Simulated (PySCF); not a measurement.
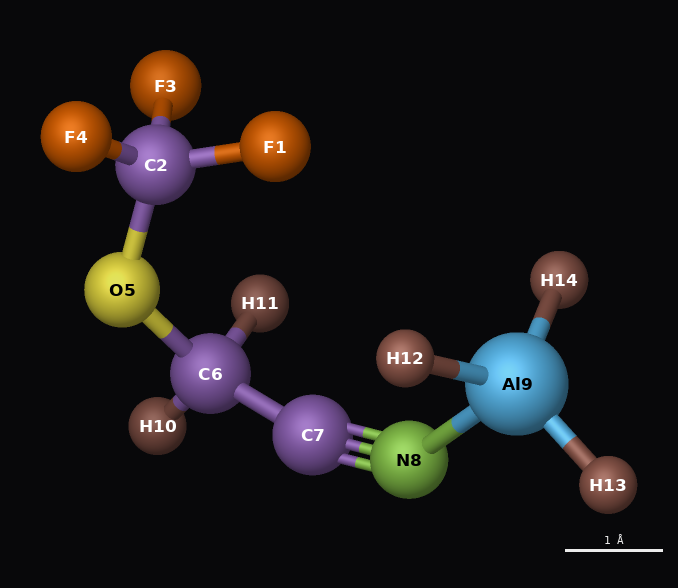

Numbered structure. Geometry: a frame of a GFN2-xTB molecular-dynamics simulation, not a minimum.

What are the angles F1–C2–F4, C2–O5–C6, F3–C2–F4, F3–C2–O5, F4–C2–O5, O5–C6–C7, O5–C6–H11, C7–C6–H10, C7–C6–H11, C7–N8–Al9, N8–Al9–H12, N8–Al9–H14?

| angle | degrees |
| --- | --- |
| F1–C2–F4 | 109.5 |
| C2–O5–C6 | 123.6 |
| F3–C2–F4 | 121.0 |
| F3–C2–O5 | 106.4 |
| F4–C2–O5 | 107.0 |
| O5–C6–C7 | 121.6 |
| O5–C6–H11 | 103.7 |
| C7–C6–H10 | 118.6 |
| C7–C6–H11 | 105.9 |
| C7–N8–Al9 | 134.3 |
| N8–Al9–H12 | 101.7 |
| N8–Al9–H14 | 78.7 |

The PBE0/pcSseg-1 NMR shielding run behind this (14 atoms in its input) took 72 s of wall time on one thread (processor not recorded).
